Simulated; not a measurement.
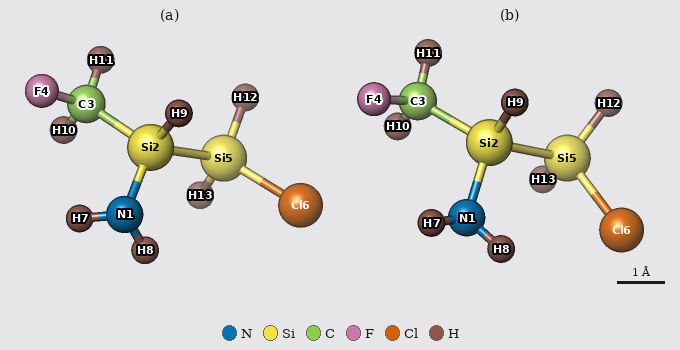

The structure of CH7ClFNSi2 before (left) and after (right) a relaxation, at one scale.

The picture is a ball-and-stick view, seen at a tilt.

The run was meant to prepare an end point of a later path (inversion) calculation, from a guessed geometry; whether the relaxed structure still is that end point isn't judged here.

Theory: RKS PBE-D4/def2-SVP. Settings: no spin polarisation; force threshold 0.015 eV/Å; at most 40 steps.

What changed between the two?

Answer. After 19 accepted moves (21 points after the start) the energy has fallen by 67.1 kJ/mol. Largest force component: 2.9 eV/Å at the start, 0.011 eV/Å at the end. The line search rejected the trial steps at points 9, 13 of the run, counted from 0. The atom that moves furthest after the best rigid fit is Cl6 (0.67 Å). By element the largest moves are Cl 0.67 Å, H 0.56 Å, N 0.43 Å, F 0.26 Å, C 0.21 Å, Si 0.17 Å. Among the contacts that change: Si2–C3 1.827 → 1.911 Å, C3–F4 1.323 → 1.403 Å, Si2–H9 1.447 → 1.515 Å, N1–Si2 1.703 → 1.745 Å. Among the angles between lasting bonds that change: N1–Si2–Si5 115.7° → 103.3°, N1–Si2–H9 105.5° → 117.6°, Si2–N1–H8 105.1° → 116.9°. Cost: 79 s on 2 threads of Arm Neoverse V1, with other jobs on the host, peak memory 0.19 GiB.
